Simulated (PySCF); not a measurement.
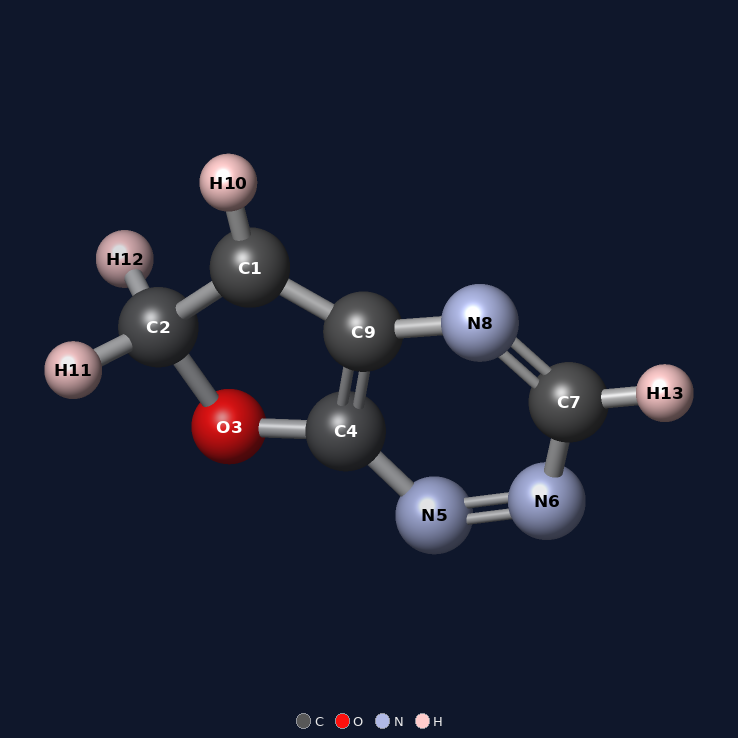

State: neutral, doublet. The computed structure is the end point of a GFN2-xTB optimisation. No frequency run is at hand to confirm it as a minimum. Method: UKS B3LYP, pcH-1 on C H N O, non-relativistic (PySCF 2.14.0). Fermi-contact and spin-dipolar terms alone, no spin-orbit part.

Which nucleus has the largest dipolar (anisotropic) hyperfine coupling?

Answer. 13C at C1: principal values −45.8, −45.2, 91.0 MHz.

List the isotropic and dipolar parts for the nuclei with the largest dipolar parts, one of each equivalent set. Atoms whose distances differ by more than 0.02 Å in this geometry are listed apart.

| atom | isotope | a_iso (MHz) | dipolar part (MHz) |
| --- | --- | --- | --- |
| C1 | 13C | 47.6 | −45.8, −45.2, 91.0 |
| N6 | 14N | 12.8 | −14.3, −13.5, 27.9 |
| N8 | 14N | 9.0 | −11.5, −11.1, 22.6 |
| H10 | 1H | −36.9 | −21.0, −1.2, 22.2 |
| C9 | 13C | −38.3 | −21.0, 7.7, 13.3 |
| C4 | 13C | 8.9 | −11.1, −8.6, 19.7 |
| O3 | 17O | −4.8 | −15.9, 7.5, 8.5 |
| C7 | 13C | −19.0 | −14.6, 5.0, 9.6 |

Cost: the PySCF run behind this (13 atoms in its input) took 69 s of wall time on one thread of Arm Neoverse V2, with a peak memory of 0.96 GiB. The host was shared with other jobs.
